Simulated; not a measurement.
# CH3P (phosphethene) at 6 levels

Wanted: a comparison of 6 runs (HF/STO-3G, CAM-B3LYP/STO-3G, r2SCAN0/STO-3G, revPBE/STO-3G, MP2/STO-3G, UMP2/STO-3G) of CH3P (phosphethene). 

The results are computed with an electronic-structure code.

45 further runs of the same task are left out: 2 that didn't finish, 43 set aside as unsound or not needed.

### 1 The molecule

CH3P: 5 atoms, total charge 0, spin state singlet. As SMILES, `C=P`. The P2–C1 distance was set to 2.495 Å, away from the relaxed value.

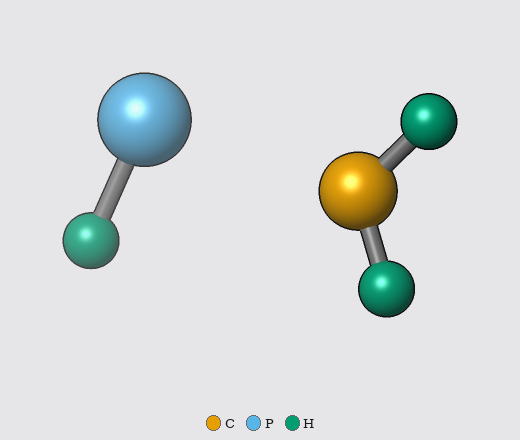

Viewed from a chosen angle; carbon amber, phosphorus blue, hydrogen teal.

### 2 A single-point energy at HF/STO-3G (run 1)

File run.yaml:

```yaml
crystal:
  periodic: [false, false, false]
  atoms:
    - {symbol: C, position_ang: [-0.695871, -1.127611, -0.149163]}
    - {symbol: P, position_ang: [0.745240, 0.776720, 0.571430]}
    - {symbol: H, position_ang: [-0.799831, -1.990271, 0.488977]}
    - {symbol: H, position_ang: [-1.241231, -1.161571, -1.077023]}
    - {symbol: H, position_ang: [0.550550, 1.598360, -0.554830]}
basis:
  gaussian: {orbitals: STO-3G}
accuracy: high
hamiltonian: {xc: hf}
```

Run with:

```
dft run run.yaml --threads 1 --pin off --max-ram 2610MiB --events-out events.jsonl --progress --plain --runs-dir runs
```

Log:

```text
Warning: RAYON_NUM_THREADS=1 ignored (pool sized by the plan → 1); use --threads N
Functional definition: HF
  name "HF"
  exchange = exact_x
  correlation = 0
275 factors; integrals over basis functions are off by at most 6.8e-9 eV
mean field evaluation 1: about -10223.3002 eV, gradient 1.2e1 eV
mean field evaluation 2: about -10223.3135 eV, gradient 1.2e1 eV
mean field evaluation 4: about -10224.1358 eV, gradient 5.2e0 eV
mean field evaluation 8: about -10224.8381 eV, gradient 5.8e-2 eV
mean field evaluation 16: about -10224.8280 eV, gradient 5.3e-8 eV
mean field evaluation 32: about -10199.3932 eV, gradient 4.0e1 eV
mean field -10224.82803688 eV, -375.7554997178 hartree, gradient 5.3e-8 eV, S^2 0.000000; 0 other end points of the search recorded, 0 dependent functions left out
reference -10224.82803688 eV, -375.7554997178 hartree; 12, 12 occupied and 5, 5 virtual orbitals, 275 factors
Total energy: -10224.82803688 eV, -375.7554997178 hartree
```

It took 0.12 s on 1 thread of Arm Neoverse V1, shared host.

### 3 A single-point energy at CAM-B3LYP/STO-3G (run 2)

File input.yaml:

```yaml
crystal:
  periodic: [false, false, false]
  atoms:
    - {symbol: C, position_ang: [-0.695871, -1.127611, -0.149163]}
    - {symbol: P, position_ang: [0.745240, 0.776720, 0.571430]}
    - {symbol: H, position_ang: [-0.799831, -1.990271, 0.488977]}
    - {symbol: H, position_ang: [-1.241231, -1.161571, -1.077023]}
    - {symbol: H, position_ang: [0.550550, 1.598360, -0.554830]}
basis:
  gaussian:
    orbitals: STO-3G
hamiltonian:
  xc: {name: CAM-B3LYP}
accuracy: high
```

Run with:

```
dft run input.yaml --threads 1 --pin off --max-ram 2610MiB --events-out events.jsonl --progress --plain --runs-dir runs
```

Log:

```text
Warning: RAYON_NUM_THREADS=1 ignored (pool sized by the plan → 1); use --threads N
Functional definition: CAM-B3LYP
  name "CAM-B3LYP"
  parameter alpha = 0.19
  parameter beta = 0.46
  parameter omega = 0.33/bohr
  parameter ac = 0.81
  exchange = (1 - alpha - beta)*b88_x + beta*b88_x_sr(omega) + alpha*exact_x + beta*exact_x_lr(omega)
  correlation = (1 - ac)*vwn5_c + ac*lyp_c
275 factors; integrals over basis functions are off by at most 6.8e-9 eV
144 factors; integrals over basis functions are off by at most 8.0e-10 eV
mean field evaluation 1: about -10243.0196 eV, gradient 3.4e1 eV
mean field evaluation 2: about -10222.1115 eV, gradient 6.5e1 eV
mean field evaluation 4: about -10247.2603 eV, gradient 8.9e0 eV
mean field evaluation 8: about -10247.5891 eV, gradient 2.2e-1 eV
mean field evaluation 16: about -10247.5330 eV, gradient 5.7e-4 eV
mean field -10247.53295446 eV, -376.5898900491 hartree, gradient 1.5e-8 eV, S^2 0.000000; 0 other end points of the search recorded, 0 dependent functions left out
reference -10247.53296766 eV, -376.5898905343 hartree; 12, 12 occupied and 5, 5 virtual orbitals, 275 factors
Total energy: -10247.53296766 eV, -376.5898905343 hartree
```

Wall time 1.1 s (1 thread of Arm Neoverse V1, shared host); peak memory 0.09 GiB.

Runs 3 to 5 aren't shown in full; the table further down has their settings and results.

### 4 A single-point energy at UMP2/STO-3G (run 6)

run.yaml, as its differences from that of step 2:

```diff
@@ -10,3 +10,4 @@
   gaussian: {orbitals: STO-3G}
+magnetization: {spin_polarized: true}
+correlation: {method: mp2, frozen_orbitals: {C: 1, H: 0, P: 5}}
 accuracy: high
-hamiltonian: {xc: hf}
```

Run with:

```
dft run run.yaml --threads 1 --pin off --max-ram 2610MiB --events-out events.jsonl --progress --plain --runs-dir runs
```

Log, shortened:

```text
Warning: RAYON_NUM_THREADS=1 ignored (pool sized by the plan → 1); use --threads N
Functional definition: HF
  name "HF"
[...]
275 factors; integrals over basis functions are off by at most 6.8e-9 eV
[...]
mean field -10228.77302768 eV, -375.9004754558 hartree, gradient 3.2e-8 eV, S^2 1.667917; 9 other end points of the search recorded, 0 dependent functions left out
6 core orbitals not correlated: weight in the atoms' cores, before any rotation towards them, 1.000 or more for the frozen orbitals, at most 0.000 for the correlated occupied ones
reference -10228.77302768 eV, -375.9004754558 hartree; 6, 6 occupied and 5, 5 virtual orbitals, 275 factors
second order -1.21876366 eV of doubles, -0.00000000 eV of singles
Total energy: -10229.99179134 eV, -375.9452641942 hartree
```

Wall time 0.34 s (1 thread of Arm Neoverse V1, shared host).

### 5 Overview of the runs

```csv
run,level,frozen core orbitals,energy (Eh),wall time
1,HF/STO-3G,–,-375.755500,0.12 s
2,CAM-B3LYP/STO-3G,–,-376.589891,1.1 s
3,r2SCAN0/STO-3G,–,-376.598628,2.2 s
4,revPBE/STO-3G,–,-376.612758,1.4 s
5,MP2/STO-3G,6,-375.827215,0.16 s
6,UMP2/STO-3G,6,-375.945264,0.34 s
```

### 6 Outcome

| quantity | value |
| --- | --- |
| run 6: total energy | -375.94526 Eh |
| run 6: correlation energy (6 core orbitals frozen) | -44.8 mEh |
| run 6: ⟨S²⟩ of the reference determinant | 1.668 |

Below the HF energy at the same shape and in the same basis (STO-3G): MP2 -71.7 mEh; UMP2 -189.8 mEh. Some of these start from another determinant than that one, so these aren't their correlation energies. Totals of different functionals can't be ranked against each other. In run 5 the log says that unrestricted orbitals would lower the reference, so the values rest on an unstable closed-shell determinant (other closed-shell runs at this shape may share the fault). In runs 1, 2, 3, 4, 5, 6 the basis is minimal, so the values are rough. Spin contamination of the reference: run 6 ⟨S²⟩ = 1.67. Where it is this large, the reference is a mixture of spin states, and values that rest on it are in doubt. All runs together took 5.3 s, the longest 2.2 s.
